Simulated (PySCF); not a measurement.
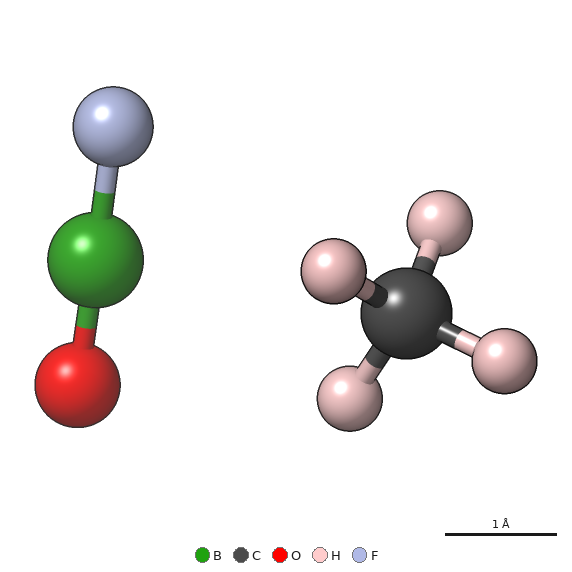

Source: calculation with PySCF.

Ball-and-stick drawing of a structure. Every bond is drawn as one stick, whatever its order.

Question: Which formula does it have?

Answer: CH₄BFO, 8 atoms: 1 carbon, 4 hydrogen, 1 boron, 1 fluorine and 1 oxygen. Judged by distances it falls into 2 fragments: BOF, CH4.

Question: How many bonds of each kind are drawn?

Answer: 4 C–H, 1 B–F, 1 B–O. Sticks follow a distance rule.

The PBE0-D4/def2-TZVP run behind this (8 atoms in its input) took 2.4 min on 4 threads of Arm Neoverse V2. The host was shared with other jobs.
